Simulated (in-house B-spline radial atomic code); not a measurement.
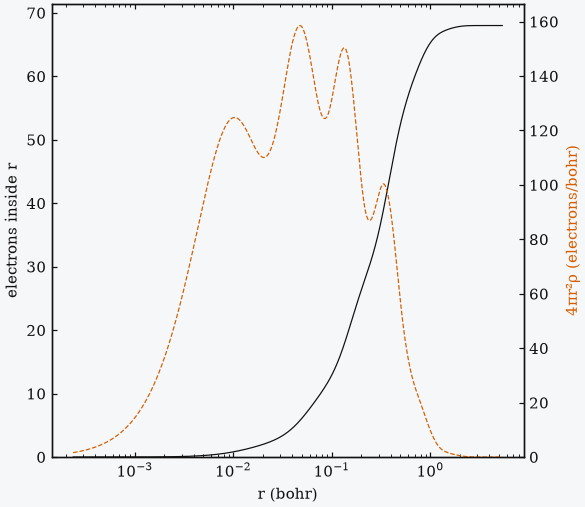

Po¹⁶⁺ (Z = 84, 68 electrons) in the configuration [Kr] 4d9 4f14 5s2 5p6 6p1 (open shells shared over both j by 2j + 1). Computed with an in-house B-spline radial code: Dirac-Hartree-Fock, average of configuration, Fermi nucleus, basis-set limit.

The plot shows the number of electrons inside radius r (solid) and the radial density 4πr²ρ (dashed).

Read the plot.

The count levels off at 68 electrons. Half of them lie within 0.285 bohr, 90 % within 0.748 bohr and 99 % within 1.48 bohr. The radial density has minima at 0.021, 0.085 and 0.24 bohr, where the count stands at 2.0, 11.0 and 30.2; these part the shells that the density resolves.

Run time: the run behind this took 1.4 s (wall time) on one thread (processor not recorded).
